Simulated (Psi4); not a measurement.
# wB97X/aug-cc-pVDZ run of GaH5O (SMILES [OH2+][GaH3-])

What is the vertical ionisation energy of GaH5O at wB97X/aug-cc-pVDZ? 

Program for the calculation: Psi4 1.11.

1 further run of the same task is left out (set aside as unsound or not needed).

## Step 1: The molecule

The species is GaH5O (7 atoms), meant as a singlet with charge 0. As SMILES, `[OH2+][GaH3-]`. The shape is that of a PBE0-D4/def2-TZVP optimisation.

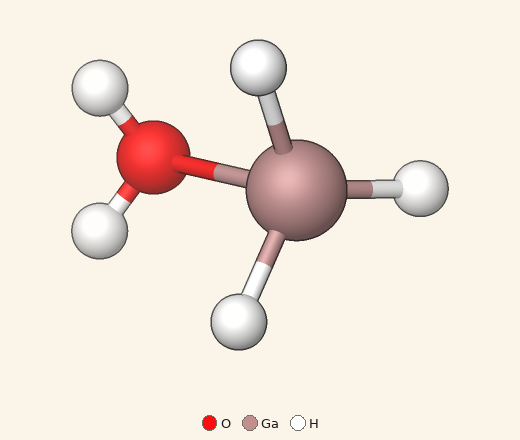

The structure, seen from a chosen angle (oxygen red, gallium pink, hydrogen white).

## Step 2: A single-point energy at wB97X/aug-cc-pVDZ

Input file job.in:

```
memory 1600 MB

molecule molecule1 {
  0 1
  O     -0.245000    -1.218100    -0.170400
  Ga     0.157500     0.941300    -0.135800
  H     -0.952900    -1.404300     0.454600
  H      0.531600    -1.693700     0.141100
  H      0.082000     1.250600    -1.673300
  H     -1.084700     1.265700     0.785600
  H      1.572600     0.790500     0.552500
  symmetry c1
  no_reorient
  no_com
}

set reference rks
set puream true
set e_convergence 1e-09
set d_convergence 1e-08
set scf_type pk
set dft_radial_points 99
set dft_spherical_points 590

energy_value, wavefunction = energy('wb97x/aug-cc-pVDZ', return_wfn=True)
oeprop(wavefunction, 'MULLIKEN_CHARGES', 'MAYER_INDICES', 'LOWDIN_CHARGES', title='WB97X')
```

Launch:

```
$ psi4 job.in job.out -n 1
```

job.out:

```text
[...]
  Running in c1 symmetry.
[...]
  Nuclear repulsion =  118.447812025658294
[...]
  Multiplicity = 1
[...]
  Nalpha       = 22
  Nbeta        = 22
[...]
    Number of basis functions: 104
[...]
   @RKS iter   1: -2002.10617435378094   -3.30539e+00   1.24855e-02 ADIIS/DIIS
[...]
   @RKS iter  11: -2003.07591410940609   -2.50111e-12   3.58506e-09 DIIS
[...]
    Orbital Energies [Eh]
    ---------------------
    Doubly Occupied:
       1A   -372.401970     2A    -45.967126     3A    -40.723293
       4A    -40.720271     5A    -40.720143     6A    -19.298550
       7A     -5.593070     8A     -3.883719     9A     -3.874475
      10A     -3.874102    11A     -1.220391    12A     -0.937174
      13A     -0.932040    14A     -0.931670    15A     -0.927670
      16A     -0.927532    17A     -0.721050    18A     -0.615192
      19A     -0.545399    20A     -0.483161    21A     -0.378811
      22A     -0.374965
[...]
  @RKS Final Energy: -2003.07591410940609
   => Energetics <=
    Nuclear Repulsion Energy =            118.4478120256582940
    One-Electron Energy =               -3025.8857378013481139
    Two-Electron Energy =                 970.6813481802223578
    DFT Exchange-Correlation Energy =     -66.3193365139383957
    Empirical Dispersion Energy =           0.0000000000000000
    VV10 Nonlocal Energy =                  0.0000000000000000
    Total Energy =                      -2003.0759141094060851
[...]
 Multipole Moments:
 ------------------------------------------------------------------------------------
     Multipole            Electronic (a.u.)      Nuclear  (a.u.)        Total (a.u.)
 ------------------------------------------------------------------------------------
 L = 1.  Multiply by 2.5417464519 to convert [e a0] to [Debye]
 Dipole X            :         -5.9432903            5.8035379           -0.1397524
 Dipole Y            :        -38.4840826           37.1223469           -1.3617357
 Dipole Z            :         10.5509167          -10.0391700            0.5117466
 Magnitude           :                                                    1.4614169
[...]
  Mulliken Charges: (a.u.)
   Center  Symbol    Alpha    Beta     Spin     Total
       1     O     4.04266  4.04266  0.00000 -0.08531
       2    GA    15.80665 15.80665  0.00000 -0.61331
       3     H     0.42157  0.42157  0.00000  0.15687
       4     H     0.42345  0.42345  0.00000  0.15309
       5     H     0.42719  0.42719  0.00000  0.14562
       6     H     0.44093  0.44093  0.00000  0.11814
       7     H     0.43755  0.43755  0.00000  0.12490
   Total alpha = 22.00000, Total beta = 22.00000, Total charge =  0.00000
  Lowdin Charges: (a.u.)
[...]
```

Run time: 25 s. Hardware: 1 thread of AMD EPYC 9R45 (Zen 5), shared host; peak memory 1 GiB.

## Step 3: The doublet cation at the same level

Input file run.py:

```python
import psi4

psi4.set_memory('1600 MB')
psi4.set_num_threads(1)
psi4.set_output_file('psi4.out', False)

molecule = psi4.geometry("""
1 2
O     -0.245000    -1.218100    -0.170400
Ga     0.157500     0.941300    -0.135800
H     -0.952900    -1.404300     0.454600
H      0.531600    -1.693700     0.141100
H      0.082000     1.250600    -1.673300
H     -1.084700     1.265700     0.785600
H      1.572600     0.790500     0.552500
units angstrom
symmetry c1
""")

psi4.set_options({
    'reference': 'uks',
    'puream': True,
    'e_convergence': 1e-09,
    'd_convergence': 1e-08,
    'scf_type': 'pk',
    'dft_radial_points': 99,
    'dft_spherical_points': 590,
    'maxiter': 200,
})

e_tot, wfn = psi4.energy('wb97x/aug-cc-pVDZ', return_wfn=True)
psi4.oeprop(wfn, 'DIPOLE', 'LOWDIN_CHARGES', 'MAYER_INDICES')
print('E =', round(e_tot, 9))
```

Launch:

```
$ python run.py
```

psi4.out:

```text
[...]
  Running in c1 symmetry.
[...]
  Nuclear repulsion =  118.447812025658294
[...]
  Multiplicity = 2
[...]
  Nalpha       = 22
  Nbeta        = 21
[...]
    Number of basis functions: 104
[...]
   @UKS iter   1: -2001.82960392830068   -3.02882e+00   1.18124e-02 DIIS/ADIIS
[...]
   @UKS iter  21: -2002.69166971929621   -4.09273e-12   2.02721e-09 DIIS
[...]
   @S^2 Observed:                7.621980752E-01
[...]
    Orbital Energies [Eh]
    ---------------------
    Alpha Occupied:
       1A   -372.686248     2A    -46.250660     3A    -41.005838
       4A    -41.005598     5A    -41.003328     6A    -19.495510
       7A     -5.876469     8A     -4.164153     9A     -4.163013
      10A     -4.155195    11A     -1.413665    12A     -1.222495
      13A     -1.216651    14A     -1.214207    15A     -1.210833
      16A     -1.208974    17A     -0.910836    18A     -0.864507
      19A     -0.770410    20A     -0.727287    21A     -0.674520
      22A     -0.637210
    Alpha Virtual:
      23A     -0.154823    24A     -0.099089    25A     -0.086530
[...]
  @UKS Final Energy: -2002.69166971929621
   => Energetics <=
    Nuclear Repulsion Energy =            118.4478120256582940
    One-Electron Energy =               -3014.3625786532879829
    Two-Electron Energy =                 959.4036507373607492
    DFT Exchange-Correlation Energy =     -66.1805538290269766
    Empirical Dispersion Energy =           0.0000000000000000
    VV10 Nonlocal Energy =                  0.0000000000000000
    Total Energy =                      -2002.6916697192962147
[...]
 Multipole Moments:
 ------------------------------------------------------------------------------------
     Multipole            Electronic (a.u.)      Nuclear  (a.u.)        Total (a.u.)
 ------------------------------------------------------------------------------------
 L = 1.  Multiply by 2.5417464519 to convert [e a0] to [Debye]
 Dipole X            :          0.7979625           -0.7466433            0.0513191
 Dipole Y            :          4.3622422           -5.0310263           -0.6687841
 Dipole Z            :         -0.8522007            0.8886839            0.0364832
 Magnitude           :                                                    0.6717416
[...]
```

The script printed:

```text
E = -2002.691669719
```

Wall time 55 s (1 thread of AMD EPYC 9R45 (Zen 5), shared host); peak memory 1 GiB.

## Step 4: Outcome

At wB97X/aug-cc-pVDZ:

| quantity | value |
| --- | --- |
| singlet GaH5O: total energy | -2003.07591 Eh |
| singlet GaH5O: dipole moment | 3.71 D |
| singlet GaH5O: HOMO energy | -10.20 eV |
| singlet GaH5O: LUMO energy | 0.54 eV |
| singlet GaH5O: HOMO–LUMO gap | 10.74 eV |
| doublet cation: total energy | -2002.69167 Eh |
| doublet cation: HOMO energy (highest over α and β) | -16.50 eV |
| doublet cation: LUMO energy (lowest over α and β) | -10.73 eV |
| doublet cation: ⟨S²⟩ | 0.762 |
| vertical ionisation energy (to the doublet cation) | 10.456 eV |

**Reading.** The vertical ionisation energy comes to 10.46 eV (241 kcal/mol). −ε(HOMO) before ionisation, 10.20 eV, is 0.25 eV below this ionisation energy.
